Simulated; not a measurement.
**Frequency calculation, with input and output: C2H8AlF**

C2H8AlF, computed with RKS PBE0/6-31G*.

It belongs to a series of runs on one base structure; here: vibrations at the highest image of the band. Figures and captions count atoms from 1; the log counts them from 0 in places.

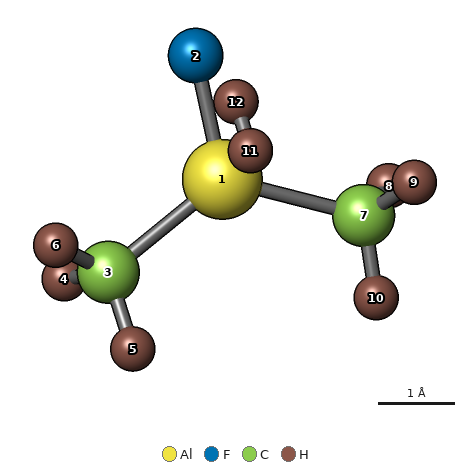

Fig. 1: The structure as given in the input (ball-and-stick view, seen at a tilt; atoms are numbered from 1 in the order of the input). Sticks mark near contacts. Bond lengths as drawn: Al–C 1.95 Å, Al–F 1.67 Å, C–H 1.10 Å and H–H 0.75 Å.

Input file
```yaml
crystal:
  periodic: [false, false, false]
  atoms:
    - { symbol: Al, position_ang: [0.002315, -0.245578, -0.089298] }
    - { symbol: F, position_ang: [-0.002684, -0.594205, 1.542982] }
    - { symbol: C, position_ang: [1.751282, -0.112842, -0.949439] }
    - { symbol: H, position_ang: [2.164365, -1.111657, -1.143624] }
    - { symbol: H, position_ang: [1.706069, 0.41009, -1.911641] }
    - { symbol: H, position_ang: [2.476078, 0.408012, -0.312885] }
    - { symbol: C, position_ang: [-1.746261, -0.084576, -0.94585] }
    - { symbol: H, position_ang: [-2.31843, -1.016046, -0.849122] }
    - { symbol: H, position_ang: [-2.348046, 0.70016, -0.470564] }
    - { symbol: H, position_ang: [-1.673762, 0.150796, -2.013562] }
    - { symbol: H, position_ang: [0.073824, 2.524957, 0.867564] }
    - { symbol: H, position_ang: [0.06105, 2.05379, 1.445141] }
basis:
  gaussian: { orbitals: "6-31G*" }
hamiltonian:
  xc: pbe0
phonons: {}
```

Run on 1 thread of Arm Neoverse V1, 24 GiB of memory available, shared host.

Run as:
```bash
dft run input.yaml --threads 1 --pin off --max-ram 2048MiB --backend cpu --events-out ev --progress --plain --runs-dir out
```

Output
```
Engine: dft, aarch64-unknown-linux-gnu
Functional definition: PBE0
  parameter a = 0.25
  parameter kappa = 0.804
  parameter beta = 0.06672455060314922
  exchange = (1 - a)*pbe_x(kappa = kappa, mu = beta*pi^2/3) + a*exact_x
  correlation = pbe_c(beta = beta)
911 factors; integrals over basis functions are off by at most 4.1e-4 eV
mean field evaluation 1: about -11502.5073 eV, gradient 6.3e1 eV
mean field evaluation 2: about -11499.7156 eV, gradient 7.3e1 eV
mean field evaluation 4: about -11510.9364 eV, gradient 1.9e0 eV
mean field evaluation 8: about -11510.9495 eV, gradient 1.9e-2 eV
mean field -11510.94946307 eV, -423.0195903661 hartree, gradient 4.1e-5 eV, S^2 0.000000; 0 other end points of the search recorded, 0 dependent functions left out
the calculation of the forces begins
reference -11510.94949555 eV, -423.0195915598 hartree; 21, 21 occupied and 59, 59 virtual orbitals, 911 factors
these checks for a lower state are left out or cut short: stability, starts, cluster_reference, orbital_swaps, neighbouring_geometries, increment
911 factors; integrals over basis functions are off by at most 4.1e-4 eV
mean field evaluation 16: about -11510.9493 eV, gradient 8.9e-2 eV
mean field -11510.94937812 eV, -423.0195872441 hartree, gradient 1.5e-6 eV, S^2 0.000000; 0 other end points of the search recorded, 0 dependent functions left out
[... from here on the field's lines of each further geometry are left out, up to the last ...]
the calculation of the forces begins
reference -11510.94942864 eV, -423.0195891009 hartree; 21, 21 occupied and 59, 59 virtual orbitals, 911 factors
these checks for a lower state are left out or cut short: stability, starts, cluster_reference, orbital_swaps, neighbouring_geometries, increment
911 factors; integrals over basis functions are off by at most 4.1e-4 eV
mean field -11510.94939319 eV, -423.0195877978 hartree, gradient 2.3e-6 eV, S^2 0.000000; 0 other end points of the search recorded, 0 dependent functions left out
the calculation of the forces begins
reference -11510.94942566 eV, -423.0195889914 hartree; 21, 21 occupied and 59, 59 virtual orbitals, 911 factors
WARN: phonons: modes at or below zero, which the zero-point energy, F, S and C_V leave out: 1, the lowest at -27.21 cm⁻¹. A minimum has none, and a first-order saddle one
Total energy: -11510.94949555 eV, -423.0195915598 hartree
Atom 0 at     0.002315    -0.245578    -0.089298 Å, force    -0.000099    -0.000649     0.004286 eV/Å
Atom 1 at    -0.002684    -0.594205     1.542982 Å, force     0.000071     0.001207    -0.004417 eV/Å
Atom 2 at     1.751282    -0.112842    -0.949439 Å, force    -0.000222    -0.001591    -0.000758 eV/Å
Atom 3 at     2.164365    -1.111657    -1.143624 Å, force     0.000196     0.000759     0.000411 eV/Å
Atom 4 at     1.706069     0.410090    -1.911641 Å, force     0.000232    -0.000090     0.000274 eV/Å
Atom 5 at     2.476078     0.408012    -0.312885 Å, force    -0.000057     0.000394     0.000186 eV/Å
Atom 6 at    -1.746261    -0.084576    -0.945850 Å, force     0.000294    -0.000236    -0.000179 eV/Å
Atom 7 at    -2.318430    -1.016046    -0.849122 Å, force     0.000102     0.000308    -0.000714 eV/Å
Atom 8 at    -2.348046     0.700160    -0.470564 Å, force    -0.000108    -0.000249     0.000647 eV/Å
Atom 9 at    -1.673762     0.150796    -2.013562 Å, force    -0.000339     0.000310     0.000559 eV/Å
Atom 10 at     0.073824     2.524957     0.867564 Å, force    -0.000077     0.000277    -0.000824 eV/Å
Atom 11 at     0.061050     2.053790     1.445141 Å, force     0.000009    -0.000441     0.000528 eV/Å
Dipole moment:     0.001084     0.111834    -0.345194 e Å
Vibrations: -27.21 28.06 48.23 79.91 161.40 169.42 212.33 219.92 266.87 399.66 546.44 596.77 651.80 726.48 730.14 734.38 876.76 1275.50 1276.76 1483.94 1485.70 1490.37 1491.37 3059.85 3061.67 3138.74 3140.28 3155.28 3156.89 4410.70 cm⁻¹, zero-point energy 2.360387 eV
```

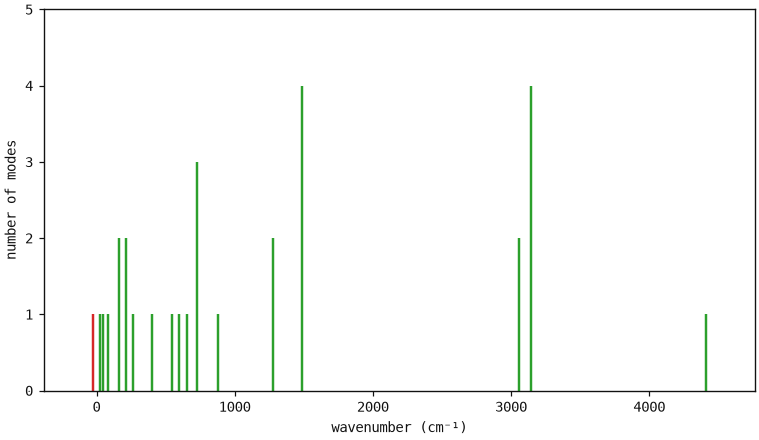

Fig. 2: Harmonic vibrational wavenumbers from the force constants; neighbouring modes closer than 20 cm⁻¹ are counted in one stick, and imaginary ones are drawn at negative wavenumbers. 30 modes from 27i to 4411 cm⁻¹, 1 imaginary beyond 8i (27i cm⁻¹): not a clean minimum; so soft a mode can be a shallow saddle, an incomplete relaxation or noise of the force constants.

Key numbers

```json
{"quantity": "outcome", "value": "converged"}
{"quantity": "total energy", "value": "−11510.9495 eV"}
{"quantity": "mean-field energy", "value": "−11510.9495 eV"}
{"quantity": "largest force (length of the vector)", "value": "0.005 eV/Å"}
{"quantity": "wall time", "value": "3 min"}
{"quantity": "peak memory", "value": "0.16 GiB"}
```
